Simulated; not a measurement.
Single-point calculation, with input and output: YPt3

System: YPt3 (Pm-3m, 4 atoms in the cell).
Method: DFT PBEsol, spin-orbit coupling, plane waves, PAW.

It belongs to a series of runs on one base structure; here: spin-orbit coupling: topological invariants. Figures and captions count atoms from 1; the log counts them from 0 in places.

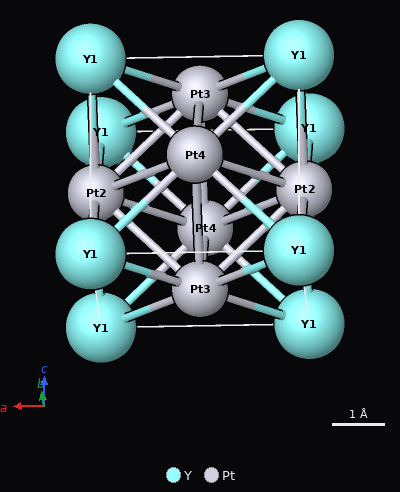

*The structure as given in the input (ball-and-stick view of the cell of the calculation, seen at an oblique angle; atoms are numbered from 1 in the order of the input).*

Near neighbours in the crystal (not all of them lie inside the picture): Y has 12 Pt at 2.88 Å; Pt has 8 Pt at 2.88 Å and 4 Y at 2.88 Å.

Input
```yaml
crystal:
  lattice:
    - [4.0761012994, 0.0, 0.0]
    - [0.0, 4.0761012994, 0.0]
    - [0.0, 0.0, 4.0761012994]
  atoms:
    - { symbol: "Y", position: [0.0, 0.0, 0.0] }
    - { symbol: Pt, position: [0.0, 0.5, 0.5] }
    - { symbol: Pt, position: [0.5, 0.5, 0.0] }
    - { symbol: Pt, position: [0.5, 0.0, 0.5] }
basis:
  ecutwfc: 420
  ecutrho_ratio: 4
kpoints:
  mp_grid: { grid: [6, 6, 6] }
hamiltonian:
  xc: pbesol
scf:
  occupations: { method: gaussian, width: 0.05 }
output:
  forces: true
  stress: true
  eigenvalues: true
  populations: true
  topological_invariants: true
magnetization:
  noncollinear: true
  spin_orbit: true
```

Machine: 8 threads of Arm Neoverse V1, 24 GiB of memory available, shared host.

Command:
```bash
dft run input.yaml --threads 8 --pin off --max-ram 15360MiB --backend cpu --events-out ev --progress --plain --runs-dir out
```

Output
```
band count auto-derived: 98 (N_el = 65.0; filled up to band 65; 78 without output.topological_invariants, output.pair_interaction, output.eigenstates.de_dk, output.active_space.bands or, under a hybrid functional, output.transmission)
Engine: dft, aarch64-unknown-linux-gnu
Pseudopotentials: kind: paw_fr
Pseudopotential: Y, paw_fr, valence charge 11, recommended cutoff 420 eV (normal), Y.paw#standard-fr
Pseudopotential: Pt, paw_fr, valence charge 18, recommended cutoff 420 eV (normal), Pt.paw#standard-fr
Functional definition: PBEsol
  exchange = pbesol_x
  correlation = pbesol_c
non-collinear run that drives no moment, with spin-orbit: no starting moment large enough to seed its density (crystal.atoms[].spin), no starting occupations that ask for one, no magnetisation constraint and no magnetic field, so the semilocal B_xc is pinned to zero
Crystal: 4 atoms, lattice volume = 67.723 Å³
Basis set: ecut = 420 eV, 1357 PW (Γ), exchange–correlation on 60×60×60 points (8 copies of the dense FFT grid, shifted against one another)
Bands: 98, of which v1, the nominal top of the filled ones, is band 65 counted from 1 (64 counted from 0)
Symmetry: 48 space group operations + 48 with time reversal
Magnetic group: BNS 221.93 (UNI 1595), of the structure as read, at distance tolerance 4.1e-5 Å
k-points: 20 of 216
Projection manifold: j_resolved (fully-relativistic pseudo-atomic orbitals)
Non-local potential: Y, projectors of the file, l = 0: 3, l = 1: 4, l = 2: 4, l = 3: 2
Non-local potential: Pt, projectors of the file, l = 0: 3, l = 1: 4, l = 2: 4, l = 3: 2
PAW form: soft (Blöchl's): semilocal exchange-correlation on the pseudo side does not see the compensation charge
PAW frozen core: Y, regenerated for the run's functional, and the local potential with it (the file was generated under x = pbe(κ = 0.804, μ = 0.2195149727645171), c = pbe(β = 0.06672455060314922))
PAW frozen core: Pt, regenerated for the run's functional, and the local potential with it (the file was generated under x = pbe(κ = 0.804, μ = 0.2195149727645171), c = pbe(β = 0.06672455060314922))
PAW one-centre angular grid: Y, 590 points (default); XC on 64 Gauss nodes
PAW one-centre angular grid: Pt, 590 points (default); XC on 64 Gauss nodes
Initial density: superposition of atomic densities (chi_scale 0.1, normalization cell, long waves kept (reshape's long-wave potential 0.00 eV rms))
Initial wavefunctions: pseudopotential atomic-orbital guess
Functional: x = pbesol(κ = 0.804, μ = 0.12345679012345678), c = pbesol(β = 0.046)
SCF iter   1: F=—  HF=-41060.901722 eV  |F-HF|=—  |Δ(HF+E_count)|=         —  Δρ=1.91e-1  dr2=4.61e1  dr2_m=0.00e0 (ungated)  ethr=3.10e-3  |M|=0.00e0 ∫|m|=0.00e0 μB  |m|>n=0.0e0 m-floor=0.0e0 τ_xc=0.0e0  β_m=0.30  ⟨swp⟩=5.3  Hψ=3954  notcnv=0  defer=238
preconditioner: auto → Kerker (q_TF=auto, 2.710 Å⁻¹)  [metal: Δε(μ)=0.027 eV  Ē_g=14.257 eV  σ=0.050 eV  W_gap=0.29  n_scr=26 (ndim 8)  ℏωp=28.2 eV  f_vac=0.000  D(μ)=3.04/eV (n_scr^D=26)]
spin=Noncollinear: Kerker preconditioning applied to the charge; magnetization (m_x, m_y, m_z) channels mix plain (no charge-response kernel on spin).
SCF iter   2: F=—  HF=-41054.708741 eV  |F-HF|=—  |Δ(HF+E_count)|=    6.19e0  Δρ=8.76e-2  dr2=9.65e0  dr2_m=0.00e0 (ungated)  ethr=3.10e-3  |M|=0.00e0 ∫|m|=0.00e0 μB  |m|>n=0.0e0 m-floor=0.0e0 τ_xc=0.0e0  β_m=0.42  ⟨swp⟩=2.0  Hψ=1531  notcnv=0  defer=502
SCF iter   3: F=—  HF=-41052.984829 eV  |F-HF|=—  |Δ(HF+E_count)|=    1.72e0  Δρ=1.97e-2  dr2=4.08e-1  dr2_m=0.00e0 (ungated)  ethr=3.10e-3  |M|=0.00e0 ∫|m|=0.00e0 μB  |m|>n=0.0e0 m-floor=0.0e0 τ_xc=0.0e0  β_m=0.71  ⟨swp⟩=2.4  Hψ=1402  notcnv=0  defer=506
SCF iter   4: F=—  HF=-41052.944417 eV  |F-HF|=—  |Δ(HF+E_count)|=   4.04e-2  Δρ=6.79e-3  dr2=3.92e-2  dr2_m=0.00e0 (ungated)  ethr=6.28e-4  |M|=0.00e0 ∫|m|=0.00e0 μB  |m|>n=0.0e0 m-floor=0.0e0 τ_xc=0.0e0  β_m=0.75  ⟨swp⟩=2.1  Hψ=1188  notcnv=0  defer=512
SCF iter   5: F=—  HF=-41052.934549 eV  |F-HF|=—  |Δ(HF+E_count)|=   9.87e-3  Δρ=2.07e-3  dr2=4.23e-3  dr2_m=0.00e0 (ungated)  ethr=6.04e-5  |M|=0.00e0 ∫|m|=0.00e0 μB  |m|>n=0.0e0 m-floor=0.0e0 τ_xc=0.0e0  β_m=0.88  ⟨swp⟩=2.0  Hψ=1127  notcnv=0  defer=512
SCF iter   6: F=—  HF=-41052.933063 eV  |F-HF|=—  |Δ(HF+E_count)|=   1.49e-3  Δρ=5.53e-4  dr2=3.27e-4  dr2_m=0.00e0 (ungated)  ethr=6.50e-6  |M|=0.00e0 ∫|m|=0.00e0 μB  |m|>n=0.0e0 m-floor=0.0e0 τ_xc=0.0e0  β_m=0.94  ⟨swp⟩=2.0  Hψ=1117  notcnv=0  defer=512
SCF iter   7: F=—  HF=-41052.932954 eV  |F-HF|=—  |Δ(HF+E_count)|=   1.08e-4  Δρ=1.18e-4  dr2=1.70e-5  dr2_m=0.00e0 (ungated)  ethr=5.02e-7  |M|=0.00e0 ∫|m|=0.00e0 μB  |m|>n=0.0e0 m-floor=0.0e0 τ_xc=0.0e0  β_m=0.97  ⟨swp⟩=2.0  Hψ=1067  notcnv=0  defer=512
SCF iter   8: F=—  HF=-41052.932954 eV  |F-HF|=—  |Δ(HF+E_count)|=   5.78e-7  Δρ=5.14e-5  dr2=4.62e-6  dr2_m=0.00e0 (ungated)  ethr=2.62e-8  |M|=0.00e0 ∫|m|=0.00e0 μB  |m|>n=0.0e0 m-floor=0.0e0 τ_xc=0.0e0  β_m=0.98  ⟨swp⟩=1.2  Hψ=807  notcnv=0  defer=512
SCF iter   9: F=—  HF=-41052.932953 eV  |F-HF|=—  |Δ(HF+E_count)|=   1.07e-6  Δρ=2.25e-5  dr2=9.35e-7  dr2_m=0.00e0 (ungated)  ethr=7.10e-9  |M|=0.00e0 ∫|m|=0.00e0 μB  |m|>n=0.0e0 m-floor=0.0e0 τ_xc=0.0e0  β_m=0.99  ⟨swp⟩=2.0  Hψ=817  notcnv=0  defer=512
SCF iter  10: F=-41052.932953 eV  HF=-41052.932953 eV  |F-HF|=5.89e-10  |Δ(HF+E_count)|=   2.96e-7  Δρ=2.96e-6  dr2=3.89e-9  dr2_m=0.00e0 (ungated)  ethr=1.54e-10  |M|=0.00e0 ∫|m|=0.00e0 μB  |m|>n=0.0e0 m-floor=0.0e0 τ_xc=0.0e0  ⟨swp⟩=8.8  Hψ=5187  notcnv=0
Converged-ψ floor refinement (derivative, response, wavefunction or occupation consumer): ⟨swp⟩=5.3  Hψ=6977  notcnv=0
SCF 1 converged in 10 iterations: F = -41052.932953 eV  dr2 = 3.89e-9
  greatest PAW one-centre occupation: 1.000 electrons in one spin orbital (limit 2), on the Pt atom at site 3 (counted from 0), in its partial waves of l = 0
```

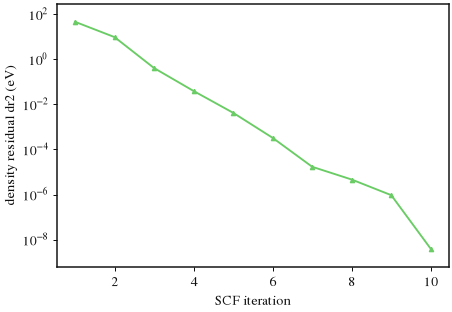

*Convergence of the self-consistent field: density residual dr2 against the SCF iteration.*

The residual falls at every step.

```
SCF converged after 10 iterations
Magnetization: |M| = 0.0000 μB,  M = (+0.0000, +0.0000, +0.0000) μB
Absolute magnetization: 0.0000 μB (∫|m|)
  site 0: m = (+0.0000, +0.0000, +0.0000) μB, |m| = 0.0000 μB  (R = 1.19 Å)
  site 1: m = (+0.0000, +0.0000, +0.0000) μB, |m| = 0.0000 μB  (R = 1.19 Å)
  site 2: m = (+0.0000, +0.0000, +0.0000) μB, |m| = 0.0000 μB  (R = 1.19 Å)
  site 3: m = (+0.0000, +0.0000, +0.0000) μB, |m| = 0.0000 μB  (R = 1.19 Å)
Free energy (F): -41052.932953 eV
Harris-Foulkes:  -41052.932953 eV  (|F-HF|=5.89e-10)
Internal energy: -41052.926713 eV  (E = F + TS)
E sigma→0 (E₀):  -41052.929833 eV
Entropy (-TS):   -0.006240 eV (-1.560 meV/atom)
Fermi energy:    19.689212 eV
--- Per-component energies (eV) ---
  E_band       = -579.486244
  E_kinetic    = 2224.583006
  E_local      = -5486.735919  (includes V_loc(G=0)·N_el)
  E_nonlocal   = 623.681652
  E_hartree    = 2042.068979
  E_xc         = -956.829138
  E_vxc        = -1110.939167  (∫ρ·V_xc dr)
  E_paw        = -30800.345275  (= ΣΔE_a)
  E_vpaw       = -914.214626  (= ΣTr[D̂ρ^β])
  E_aug_tail   = 0.000508  (compensation charges beyond the density's cutoff)
  E_ewald      = -8700.376675
  E_core_change = 1.026149  (= ΣΔE_core)
  E_smearing   = -0.006240  (= −TS)
  E_closure    = -0.000000  (closes the sum)
  Σ components = -41052.932953   (vs F -41052.932953, Δ=0.00e0)
--- Forces (eV/Å), atoms counted from 1 ---
  atom   1  Y     -0.00000000     0.00000000    -0.00000000
  atom   2  Pt     0.00000000    -0.00000000    -0.00000000
  atom   3  Pt     0.00000000    -0.00000000     0.00000000
  atom   4  Pt    -0.00000000    -0.00000000    -0.00000000
  max |Σ_I F_I| component: 8.90e-29 eV/Å
--- Stress (GPa, compression-positive) ---
       -2.303108       0.000000       0.000000
       -0.000000      -2.303108       0.000000
        0.000000       0.000000      -2.303108
  P = ⅓ Tr σ = -2.3031 GPa (-23.031 kbar)
--- Band table (eV; the first three rows and the last of 20) ---
  k-point 0: bands = ["-78.2208", "-78.2208", "-78.2019", "-78.2019", "-78.2019", "-78.2019", "-43.5912", "-43.5912", "-43.5912", "-43.5912", "-43.5266", "-43.5266", "-28.6767", "-28.6767", "-28.6084", "-28.6084", "-28.6084", "-28.6084", "-28.5215", "-28.5215", "-28.4153", "-28.4153", "-28.4153", "-28.4153", "-21.3512", "-21.3512", "-2.4778", "-2.4778", "-1.0569", "-1.0569", "-1.0569", "-1.0569", "11.3172", "11.3172", "13.8462", "13.8462", "13.8462", "13.8462", "14.0800", "14.0800", "14.2177", "14.2177", "14.3921", "14.3921", "14.3921", "14.3921", "16.7653", "16.7653", "16.7653", "16.7653", "17.4938", "17.4938", "18.8192", "18.8192", "18.8192", "18.8192", "19.6334", "19.6334", "19.7293", "19.7293", "20.2451", "20.2451", "20.2451", "20.2451", "22.0704", "22.0704", "22.0704", "22.0704", "22.8601", "22.8601", "23.7982", "23.7982", "23.7982", "23.7982", "26.4927", "26.4927", "26.5240", "26.5240", "26.5240", "26.5240", "29.3603", "29.3603", "29.3603", "29.3603", "29.9353", "29.9353", "29.9353", "29.9353", "30.3282", "30.3282", "32.4365", "32.4365", "32.5896", "32.5896", "33.4765", "33.4765", "33.4765", "33.4765"]
  k-point 1: bands = ["-78.2197", "-78.2197", "-78.2030", "-78.2030", "-78.2019", "-78.2019", "-43.5912", "-43.5912", "-43.5874", "-43.5874", "-43.5304", "-43.5304", "-28.6656", "-28.6656", "-28.6047", "-28.6047", "-28.6005", "-28.6005", "-28.5239", "-28.5239", "-28.4322", "-28.4322", "-28.4216", "-28.4216", "-21.3474", "-21.3474", "-2.4956", "-2.4956", "-1.0971", "-1.0971", "-1.0638", "-1.0638", "11.6796", "11.6796", "14.0350", "14.0350", "14.1001", "14.1001", "14.2825", "14.2825", "14.3914", "14.3914", "14.5552", "14.5552", "14.6031", "14.6031", "16.6934", "16.6934", "16.8664", "16.8664", "17.5234", "17.5234", "18.6023", "18.6023", "18.7364", "18.7364", "18.9697", "18.9697", "19.3279", "19.3279", "19.4017", "19.4017", "20.0790", "20.0790", "20.6652", "20.6652", "22.5169", "22.5169", "22.8915", "22.8915", "23.6756", "23.6756", "24.4829", "24.4829", "26.2806", "26.2806", "26.4139", "26.4139", "26.4555", "26.4555", "27.4061", "27.4061", "30.0922", "30.0922", "30.5210", "30.5210", "30.6651", "30.6651", "32.3609", "32.3609", "32.6341", "32.6341", "32.8281", "32.8281", "33.4374", "33.4374", "33.7999", "33.7999"]
  k-point 2: bands = ["-78.2168", "-78.2168", "-78.2059", "-78.2059", "-78.2019", "-78.2019", "-43.5913", "-43.5913", "-43.5777", "-43.5777", "-43.5404", "-43.5404", "-28.6451", "-28.6451", "-28.5846", "-28.5846", "-28.5801", "-28.5801", "-28.5321", "-28.5321", "-28.4770", "-28.4770", "-28.4350", "-28.4350", "-21.3399", "-21.3399", "-2.5320", "-2.5320", "-1.1741", "-1.1741", "-1.0775", "-1.0775", "12.6504", "12.6504", "14.3933", "14.3933", "14.6518", "14.6518", "14.7624", "14.7624", "14.8643", "14.8643", "15.0871", "15.0871", "15.2057", "15.2057", "16.4356", "16.4356", "16.9733", "16.9733", "17.3680", "17.3680", "17.4867", "17.4867", "18.0418", "18.0418", "18.1540", "18.1540", "18.5441", "18.5441", "18.5699", "18.5699", "19.0892", "19.0892", "20.1209", "20.1209", "22.2291", "22.2291", "22.4749", "22.4749", "23.3701", "23.3701", "24.3575", "24.3575", "25.9179", "25.9179", "26.2640", "26.2640", "27.1634", "27.1634", "27.6289", "27.6289", "30.5054", "30.5054", "30.5065", "30.5065", "30.6990", "30.6990", "31.8431", "31.8431", "34.0851", "34.0851", "34.5114", "34.5114", "35.3323", "35.3323", "35.6208", "35.6208"]
  k-point 19: bands = ["-78.2081", "-78.2081", "-78.2081", "-78.2081", "-78.2081", "-78.2081", "-43.5705", "-43.5705", "-43.5705", "-43.5705", "-43.5700", "-43.5700", "-28.6654", "-28.6654", "-28.6563", "-28.6563", "-28.5447", "-28.5447", "-28.5447", "-28.5447", "-28.4245", "-28.4245", "-28.4245", "-28.4245", "-21.3364", "-21.3364", "-2.5373", "-2.5373", "-1.1567", "-1.1567", "-1.1567", "-1.1567", "13.4540", "13.4540", "13.5833", "13.5833", "13.5833", "13.5833", "14.5330", "14.5330", "15.8170", "15.8170", "15.8170", "15.8170", "16.7383", "16.7383", "16.9271", "16.9271", "16.9271", "16.9271", "17.2893", "17.2893", "17.7702", "17.7702", "17.7702", "17.7702", "19.2893", "19.2893", "19.4432", "19.4432", "19.8950", "19.8950", "19.8950", "19.8950", "20.7176", "20.7176", "20.7176", "20.7176", "21.3348", "21.3348", "21.8274", "21.8274", "22.7249", "22.7249", "22.7249", "22.7249", "25.8800", "25.8800", "25.8800", "25.8800", "29.1845", "29.1845", "29.1845", "29.1845", "29.3462", "29.3462", "31.0544", "31.0544", "32.9385", "32.9385", "32.9385", "32.9385", "33.0136", "33.0136", "33.3420", "33.3420", "35.7744", "35.7744"]
--- Löwdin populations: 4 sites ---
  site symbol       q [e]
     0      Y     11.1871
     1     Pt     17.7914
     2     Pt     17.7914
     3     Pt     17.7914
  spilling = 0.006749 (of n_electrons = 65.000000)
--- Topological invariants of the lowest 65 bands, as many as the electrons (of this functional, at the state reached) ---
  no Z2 indices: the filled and the empty bands touch
  bands 65 and 66 are not found separated in these cells of the mesh, within one of each symmetry-equivalent set of those that the search began with, neighbours on one line: 10
    smallest gap kept 0 eV, known to 2.8e-4 eV, at k = (0.3333, 0.3333, 0.3333) in reciprocal vectors, cells: 10
  smallest direct gap kept (no minimum is searched for): 0 eV, known to 2.8e-4 eV, at k = (0.0000, 0.0000, 0.0000) in reciprocal vectors
  plane       ν
  k1 = 0      –   in a cell that reaches it, or an image of one, bands 65 and 66 touch: smallest gap kept 0 eV, known to 2.8e-4 eV, at k = (0.0000, 0.0000, 0.0000) in reciprocal vectors
  k1 = 1/2    –   in a cell that reaches it, or an image of one, bands 65 and 66 touch: smallest gap kept 0 eV, known to 2.8e-4 eV, at k = (0.0000, 0.0000, 0.3333) in reciprocal vectors
  k2 = 0      –   in a cell that reaches it, or an image of one, bands 65 and 66 touch: smallest gap kept 0 eV, known to 2.8e-4 eV, at k = (0.0000, 0.0000, 0.0000) in reciprocal vectors
  k2 = 1/2    –   in a cell that reaches it, or an image of one, bands 65 and 66 touch: smallest gap kept 0 eV, known to 2.8e-4 eV, at k = (0.0000, 0.0000, 0.3333) in reciprocal vectors
  k3 = 0      –   in a cell that reaches it, or an image of one, bands 65 and 66 touch: smallest gap kept 0 eV, known to 2.8e-4 eV, at k = (0.0000, 0.0000, 0.0000) in reciprocal vectors
  k3 = 1/2    –   in a cell that reaches it, or an image of one, bands 65 and 66 touch: smallest gap kept 0 eV, known to 2.8e-4 eV, at k = (0.0000, 0.0000, 0.3333) in reciprocal vectors
```

File populations.tsv
```
# site	symbol	l	j	q
# orbitals = lowdin
# n_electrons = 65.000000
# spilling = 0.006749
0	Y	0_4S	0.5	1.968590
0	Y	0_5S	0.5	0.800666
0	Y	1_4P	0.5	1.995782
0	Y	1_4P	1.5	3.987857
0	Y	2_4D	1.5	0.973462
0	Y	2_4D	2.5	1.460737
1	Pt	0_5S	0.5	1.965105
1	Pt	0_6S	0.5	0.904746
1	Pt	1_5P	0.5	1.997129
1	Pt	1_5P	1.5	3.990238
1	Pt	2_5D	1.5	3.704815
1	Pt	2_5D	2.5	5.229367
2	Pt	0_5S	0.5	1.965105
2	Pt	0_6S	0.5	0.904746
2	Pt	1_5P	0.5	1.997129
2	Pt	1_5P	1.5	3.990238
2	Pt	2_5D	1.5	3.704815
2	Pt	2_5D	2.5	5.229367
3	Pt	0_5S	0.5	1.965105
3	Pt	0_6S	0.5	0.904746
3	Pt	1_5P	0.5	1.997129
3	Pt	1_5P	1.5	3.990238
3	Pt	2_5D	1.5	3.704815
3	Pt	2_5D	2.5	5.229367
```

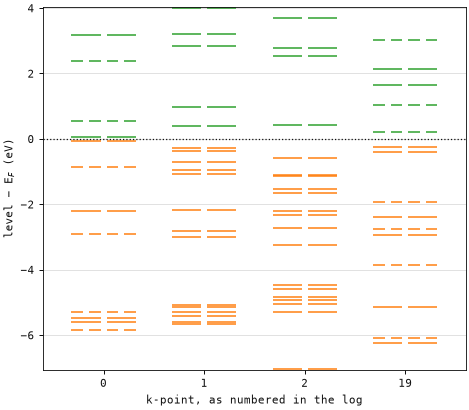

*Kohn–Sham levels near the Fermi level (dotted) at the few k-points that the log prints; levels within 0.02 eV of each other stand side by side.*

The system is metallic on the full mesh.

Key numbers

```csv
quantity,value
outcome,converged
space group (tolerance 0.01 Å),Pm-3m (221)
electrons treated,65
free energy,−41052.9330 eV
Fermi energy,19.689 eV
gap on the k-point mesh,none (metallic)
net moment of the cell,0.00 μB
integrated absolute moment,0.00 μB
pressure,−2.30 GPa
largest force (length of the vector),under 0.001 eV/Å
wall time,7.6 s (CPU time 54 s)
peak memory,1 GiB
```
